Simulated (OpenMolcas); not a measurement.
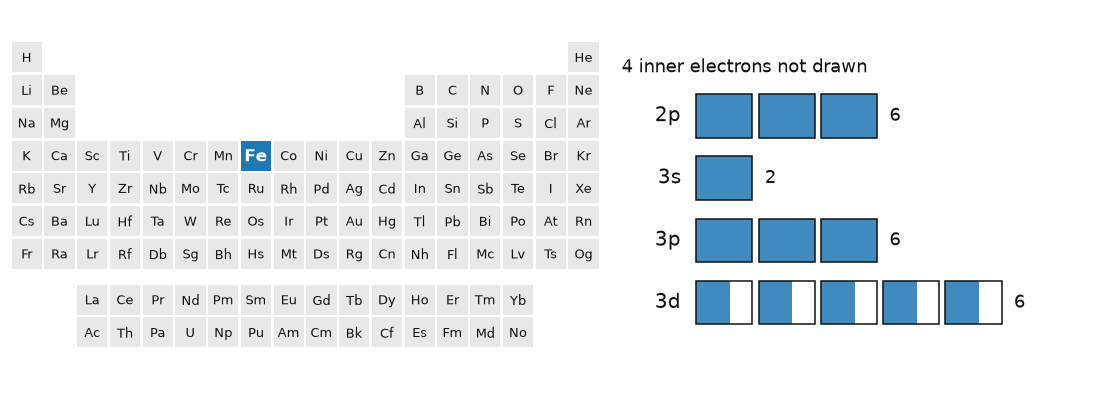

**Figure 1.** Left, the place of iron in the periodic table; right, the outer shells of the leading configuration of the lowest level: a box for each of the 2l + 1 orbitals, shaded by the share of the shell that is filled, with the electron count at the right.

Multiconfigurational calculation for Fe²⁺ complex (part 1 of 2)

Fe²⁺ with 8 ligands (F; cube, 2.23 Å), embedded in CaF2 by model potentials and point charges, whose field is part of the energies. Computed at this level: state-averaged CASSCF, active space 6 electrons in the shell 3d, basis ANO-RCC-VTZP on the metal and ANO-RCC-VDZP on the ligands, DKH2 scalar Hamiltonian, spin-orbit coupling by RASSI with atomic mean-field integrals (OpenMolcas).

Input file:
```
&GATEWAY
Basis set
Fe.ANO-RCC-VTZP.
Fe1 0.0 0.0 0.0 Angstrom
End of basis
Basis set
F.ANO-RCC-VDZP.
L1 1.287491 1.287491 1.287491 Angstrom
L2 1.287491 1.287491 -1.287491 Angstrom
L3 1.287491 -1.287491 1.287491 Angstrom
L4 1.287491 -1.287491 -1.287491 Angstrom
End of basis
Basis set
Ca.EMB-AIMP.Pascual.0s.0s.ECP.CaF2.
PseudoCharge
* 21 symmetry-unique lattice sites within 7.6 angstrom
End of basis
Basis set
F.EMB-AIMP.Pascual.0s.0s.ECP.CaF2.
PseudoCharge
* 40 symmetry-unique lattice sites within 7.6 angstrom
End of basis
Symmetry
XYZ
AngMom=0.0 0.0 0.0
AMFI
RICD
XField
1348 Angstrom 0
* Evjen-weighted lattice charges
&SEWARD
&RASSCF
FileOrb=start.orb
Symmetry=1
Spin=5
nActEl=6 0 0
Inactive=23 26
Ras2=5 0
CIRoot=5 5 1
SDav=5
CIMx=300
Iter=150 100
PrWF=0.3
OrbListing=Nothing
MaxOrb=0
LevShft=1.0
>>> COPY $Project.JobIph JOB001
&RASSCF
FileOrb=start.orb
Symmetry=1
Spin=3
nActEl=6 0 0
Inactive=23 26
Ras2=5 0
CIRoot=45 45 1
SDav=45
CIMx=300
Iter=150 100
PrWF=0.3
OrbListing=Nothing
MaxOrb=0
LevShft=1.0
>>> COPY $Project.JobIph JOB002
&RASSCF
FileOrb=start.orb
Symmetry=1
Spin=1
nActEl=6 0 0
Inactive=23 26
Ras2=5 0
CIRoot=50 50 1
SDav=50
CIMx=300
Iter=150 100
PrWF=0.3
OrbListing=Nothing
MaxOrb=0
LevShft=1.0
>>> COPY $Project.JobIph JOB003
&RASSI
NrOfJobIphs=3 5 45 50
1 2 3 4 5
1 2 3 4 5 6 7 8 9 10 11 12 13 14 15 16 17 18 19 20 21 22 23 24 25 26 27
28 29 30 31 32 33 34 35 36 37 38 39 40 41 42 43 44 45
1 2 3 4 5 6 7 8 9 10 11 12 13 14 15 16 17 18 19 20 21 22 23 24 25 26 27
28 29 30 31 32 33 34 35 36 37 38 39 40 41 42 43 44 45 46 47 48 49 50
IphNames
JOB001
JOB002
JOB003
EJob
SpinOrbit
DIPRint=1.0
SOCoupling=1000.0
Subsets=2
Property=9
'ANGMOM' 1 'ANGMOM' 2 'ANGMOM' 3 'MLTPL  1' 1 'MLTPL  1' 2 'MLTPL  1' 3
'AMFI' 1 'AMFI' 2 'AMFI' 3
SOProperty=3
'ANGMOM' 1 'ANGMOM' 2 'ANGMOM' 3
```

The file start.orb holds starting orbitals from an earlier step. A driver script formed the levels outside the program, from RASSI's spin-orbit matrix and the active-space energies, averaged over the components of each term or state.

Hardware: 1 thread of Intel Xeon @ 2.50GHz (Skylake/Cascade Lake), 16 GiB of memory available, shared host.

Launched with:
```bash
OMP_NUM_THREADS=1 MOLCAS_MEM=2457 MOLCAS_PROJECT=a pymolcas a.inp > a.log  # once for each step of the input, in one work folder
```

Log (extracts):
```
--- SEWARD ---
Basis set label: FE.ANO-RCC...6S5P3D2F1G.

      Electronic valence basis set:
      ------------------
      Associated Effective Charge  26.000000 au
      Associated Actual Charge     26.000000 au
      Nuclear Model: Point charge

      Shell  nPrim  nBasis  Cartesian Spherical Contaminant
         s      21       6        X
         p      15       5        X
         d      10       3                 X
         f       6       2                 X
         g       4       1                 X
                  Relativistic Douglas-Kroll-Hess integrals:
                    - DKH order of Hamiltonian: 2
                    - DKH order of Properties : 0
                  Atomic mean-field integrals
--- RASSCF ---
Wave function specifications:
      -----------------------------

      Number of closed shell electrons          98
      Number of electrons in active shells       6
      Max number of holes in RAS1 space          0
      Max nr of electrons in RAS3 space          0
      Number of inactive orbitals               49
      Number of active orbitals                  5
      Number of secondary orbitals             117
      Spin quantum number                      2.0
      State symmetry                             1
Orbital specifications:
      -----------------------

      Symmetry species                           1   2
                                                ag  au
      Frozen orbitals                            0   0
      Inactive orbitals                         23  26
      Active orbitals                            5   0
      RAS1 orbitals                              0   0
      RAS2 orbitals                              5   0
      RAS3 orbitals                              0   0
      Secondary orbitals                        58  59
      Deleted orbitals                           0   0
      Number of basis functions                 86  85
      Number of CSFs                             5
      Number of root(s) required                 5
      Iter CI   SX   CI       RASSCF       Energy    max ROT     max BLB   max BLB  Level Ln srch  Step   QN
          iter iter root      energy       change     param      element    value   shift minimum  type update
 Nr of preliminary CI iterations:   1
      Total energies have been shifted. Add                -2000.00 au
        1   1   13    0   -68.79232735    0.00E+00  -4.72E-02   24  78 2 -3.08E-01*  0.92   0.00    SX    NO
        2   1   13    0   -69.50646850   -7.14E-01* -1.50E-02    4  37 2  5.77E-02*  0.67   0.00    SX    NO
        3   1   12    0   -69.55049384   -4.40E-02* -5.12E-03   20  78 1  2.14E-02*  0.62   0.00    SX    NO
        4   1   12    0   -69.55637071   -5.88E-03* -2.62E-03   16  29 2  8.38E-03*  0.61   0.00    SX    NO
        5   1   11    0   -69.55766391   -1.29E-03*  2.51E-03   16  29 2  4.79E-03*  0.60   1.99    LS   YES
        6   1   11    0   -69.55808650   -4.23E-04* -8.86E-04    6  39 2 -5.71E-03*  0.60   1.03    QN   YES
        7   1   10    0   -69.55817178   -8.53E-05* -6.29E-04   25  31 1 -1.19E-03*  0.60   1.13    QN   YES
        8   1    9    0   -69.55818678   -1.50E-05*  7.68E-05    8  50 2 -2.90E-04*  0.60   1.16    QN   YES
        9   1    8    0   -69.55818795   -1.17E-06* -2.97E-05    6  39 2  1.94E-04*  0.60   1.01    QN   YES
       10   1    7    0   -69.55818805   -1.00E-07* -4.46E-05   23  77 2  2.73E-05   0.60   2.50    LS   YES
       11   1    8    0   -69.55818795    1.04E-07* -2.59E-05    4  37 2 -2.80E-04*  0.60   0.17    LS   YES
       12   1    7    0   -69.55818806   -1.14E-07* -1.41E-05    4  37 2 -1.15E-04*  0.60   1.15    QN   YES
       13   1    6    0   -69.55818806    4.68E-09  -1.51E-06    5  48 2  7.87E-06   0.60   0.24    QN   YES
      Convergence after 13 iterations
       14   1    6    0   -69.55818805    1.01E-09  -1.51E-06   24  36 1 -2.45E-06   0.60   0.24    QN   YES
      Natural orbitals and occupation numbers for root  1
      sym 1:   1.000000   1.000000   1.000000   1.000000   2.000000
      Natural orbitals and occupation numbers for root  2
      sym 1:   1.000000   1.000000   2.000000   1.000000   1.000000
      Natural orbitals and occupation numbers for root  3
      sym 1:   2.000000   1.000000   1.000000   1.000000   1.000000
::    RASSCF root number  1 Total energy:  -2069.56999713
::    RASSCF root number  2 Total energy:  -2069.56999713
::    RASSCF root number  3 Total energy:  -2069.55031534
::    RASSCF root number  4 Total energy:  -2069.55031534
::    RASSCF root number  5 Total energy:  -2069.55031534
--- RASSCF ---
Wave function specifications:
      -----------------------------

      Number of closed shell electrons          98
      Number of electrons in active shells       6
      Max number of holes in RAS1 space          0
      Max nr of electrons in RAS3 space          0
      Number of inactive orbitals               49
      Number of active orbitals                  5
      Number of secondary orbitals             117
      Spin quantum number                      1.0
      State symmetry                             1
Orbital specifications:
      -----------------------

      Symmetry species                           1   2
                                                ag  au
      Frozen orbitals                            0   0
      Inactive orbitals                         23  26
      Active orbitals                            5   0
      RAS1 orbitals                              0   0
      RAS2 orbitals                              5   0
      RAS3 orbitals                              0   0
      Secondary orbitals                        58  59
      Deleted orbitals                           0   0
      Number of basis functions                 86  85
      Number of CSFs                            45
      Number of root(s) required                45
      Iter CI   SX   CI       RASSCF       Energy    max ROT     max BLB   max BLB  Level Ln srch  Step   QN
          iter iter root      energy       change     param      element    value   shift minimum  type update
 Nr of preliminary CI iterations:   1
      Total energies have been shifted. Add                -2000.00 au
        1   1   10    0   -69.40282953    0.00E+00   8.34E-03   28  34 1 -1.82E-02*  0.63   0.00    SX    NO
        2   1   11    0   -69.40374349   -9.14E-04*  2.26E-03    9  38 2  1.22E-02*  0.64   0.00    SX    NO
        3   1   10    0   -69.40387709   -1.34E-04* -1.52E-03   28  34 1 -3.45E-03*  0.64   0.00    SX    NO
        4   1    9    0   -69.40389999   -2.29E-05*  4.20E-04    9  38 2  2.16E-03*  0.64   0.00    SX    NO
        5   1    9    0   -69.40390424   -4.26E-06*  2.80E-04   28  34 1 -7.21E-04*  0.64   0.88    QN   YES
        6   1    7    0   -69.40390521   -9.66E-07*  1.14E-04   28  34 1 -1.74E-04*  0.64   1.38    QN   YES
        7   1    7    0   -69.40390529   -8.47E-08*  1.84E-05   12  29 1  4.44E-05   0.64   1.12    QN   YES
        8   1    6    0   -69.40390529    5.89E-09  -1.08E-05   12  29 1  2.15E-05   0.64   0.12    QN   YES
      Convergence after  8 iterations
        9   1    6    0   -69.40390529   -1.71E-09  -1.08E-05   12  29 1  7.68E-06   0.64   0.12    QN   YES
      Natural orbitals and occupation numbers for root  1
      sym 1:   0.309826   0.999138   1.908674   1.005361   1.777001
      Natural orbitals and occupation numbers for root  2
      sym 1:   0.989642   0.289173   1.885494   1.019840   1.815850
      Natural orbitals and occupation numbers for root  3
      sym 1:   0.983498   0.292384   1.894507   1.025806   1.803806
::    RASSCF root number  1 Total energy:  -2069.47562577
::    RASSCF root number  2 Total energy:  -2069.47562577
::    RASSCF root number  3 Total energy:  -2069.47562577
::    RASSCF root number  4 Total energy:  -2069.46642887
::    RASSCF root number  5 Total energy:  -2069.46642887
::    RASSCF root number  6 Total energy:  -2069.45877751
::    RASSCF root number  7 Total energy:  -2069.45877751
::    RASSCF root number  8 Total energy:  -2069.45877751
::    RASSCF root number  9 Total energy:  -2069.45837844
::    RASSCF root number 10 Total energy:  -2069.45837844
::    RASSCF root number 11 Total energy:  -2069.45837844
::    RASSCF root number 12 Total energy:  -2069.44968966
::    RASSCF root number 13 Total energy:  -2069.44624310
::    RASSCF root number 14 Total energy:  -2069.44624310
::    RASSCF root number 15 Total energy:  -2069.44624310
::    RASSCF root number 16 Total energy:  -2069.44179303
::    RASSCF root number 17 Total energy:  -2069.44057230
::    RASSCF root number 18 Total energy:  -2069.44057230
::    RASSCF root number 19 Total energy:  -2069.44057230
::    RASSCF root number 20 Total energy:  -2069.43336466
::    RASSCF root number 21 Total energy:  -2069.43336466
::    RASSCF root number 22 Total energy:  -2069.43196030
::    RASSCF root number 23 Total energy:  -2069.43196030
::    RASSCF root number 24 Total energy:  -2069.43196030
::    RASSCF root number 25 Total energy:  -2069.42537719
::    RASSCF root number 26 Total energy:  -2069.42537719
::    RASSCF root number 27 Total energy:  -2069.42537719
::    RASSCF root number 28 Total energy:  -2069.42027929
::    RASSCF root number 29 Total energy:  -2069.42027929
::    RASSCF root number 30 Total energy:  -2069.42027929
--- RASSCF ---
Wave function specifications:
      -----------------------------

      Number of closed shell electrons          98
      Number of electrons in active shells       6
      Max number of holes in RAS1 space          0
      Max nr of electrons in RAS3 space          0
      Number of inactive orbitals               49
      Number of active orbitals                  5
      Number of secondary orbitals             117
      Spin quantum number                      0.0
      State symmetry                             1
Orbital specifications:
      -----------------------

      Symmetry species                           1   2
                                                ag  au
      Frozen orbitals                            0   0
      Inactive orbitals                         23  26
      Active orbitals                            5   0
      RAS1 orbitals                              0   0
      RAS2 orbitals                              5   0
      RAS3 orbitals                              0   0
      Secondary orbitals                        58  59
      Deleted orbitals                           0   0
      Number of basis functions                 86  85
      Number of CSFs                            50
      Number of root(s) required                50
      Iter CI   SX   CI       RASSCF       Energy    max ROT     max BLB   max BLB  Level Ln srch  Step   QN
          iter iter root      energy       change     param      element    value   shift minimum  type update
 Nr of preliminary CI iterations:   1
      Total energies have been shifted. Add                -2000.00 au
        1   1   10    0   -69.32732030    0.00E+00  -3.52E-03   25  31 1 -9.04E-03*  0.64   0.00    SX    NO
        2   1   10    0   -69.32756510   -2.45E-04*  1.56E-03    9  39 2 -5.73E-03*  0.64   0.00    SX    NO
        3   1    9    0   -69.32760486   -3.98E-05* -5.71E-04   25  31 1 -1.49E-03*  0.64   0.00    SX    NO
        4   1    9    0   -69.32761221   -7.35E-06*  2.96E-04    9  39 2 -1.05E-03*  0.64   0.00    SX    NO
        5   1    8    0   -69.32761365   -1.44E-06* -1.33E-04   28  34 1 -2.81E-04*  0.64   0.96    QN   YES
        6   1    7    0   -69.32761402   -3.61E-07*  4.00E-05   28  34 1 -6.39E-05   0.64   1.28    QN   YES
        7   1    6    0   -69.32761402   -8.60E-10   7.41E-06   12  29 1  1.84E-05   0.64   0.33    QN   YES
      Convergence after  7 iterations
        8   1    6    0   -69.32761402   -1.53E-09   7.41E-06   12  29 1  9.54E-06   0.64   0.33    QN   YES
      Natural orbitals and occupation numbers for root  1
      sym 1:   1.128567   0.264259   1.877591   0.892591   1.836992
      Natural orbitals and occupation numbers for root  2
      sym 1:   0.317916   0.689262   1.839321   1.284861   1.868639
      Natural orbitals and occupation numbers for root  3
      sym 1:   0.332923   1.120285   1.885157   0.890168   1.771466
::    RASSCF root number  1 Total energy:  -2069.42447345
::    RASSCF root number  2 Total energy:  -2069.42447345
::    RASSCF root number  3 Total energy:  -2069.42447345
::    RASSCF root number  4 Total energy:  -2069.42383786
::    RASSCF root number  5 Total energy:  -2069.42383786
::    RASSCF root number  6 Total energy:  -2069.41528452
::    RASSCF root number  7 Total energy:  -2069.41224066
::    RASSCF root number  8 Total energy:  -2069.41224066
::    RASSCF root number  9 Total energy:  -2069.41224066
::    RASSCF root number 10 Total energy:  -2069.41155436
::    RASSCF root number 11 Total energy:  -2069.40875406
::    RASSCF root number 12 Total energy:  -2069.40875406
::    RASSCF root number 13 Total energy:  -2069.40875406
::    RASSCF root number 14 Total energy:  -2069.39874241
::    RASSCF root number 15 Total energy:  -2069.39874241
::    RASSCF root number 16 Total energy:  -2069.39874241
::    RASSCF root number 17 Total energy:  -2069.39518071
::    RASSCF root number 18 Total energy:  -2069.39518071
::    RASSCF root number 19 Total energy:  -2069.38323037
::    RASSCF root number 20 Total energy:  -2069.38154519
::    RASSCF root number 21 Total energy:  -2069.38154519
::    RASSCF root number 22 Total energy:  -2069.38154519
::    RASSCF root number 23 Total energy:  -2069.37089109
::    RASSCF root number 24 Total energy:  -2069.37089109
::    RASSCF root number 25 Total energy:  -2069.35842546
::    RASSCF root number 26 Total energy:  -2069.35294844
::    RASSCF root number 27 Total energy:  -2069.35294844
::    RASSCF root number 28 Total energy:  -2069.35294844
::    RASSCF root number 29 Total energy:  -2069.33009546
::    RASSCF root number 30 Total energy:  -2069.33009546
```

(Continued in part 2.) Outcome of the run: converged.

Timing: the OpenMolcas run behind this (21 atoms in its input) took 79 s of wall time on one thread of Intel Xeon Platinum 8259CL (Skylake/Cascade Lake). The machine was shared with other jobs.
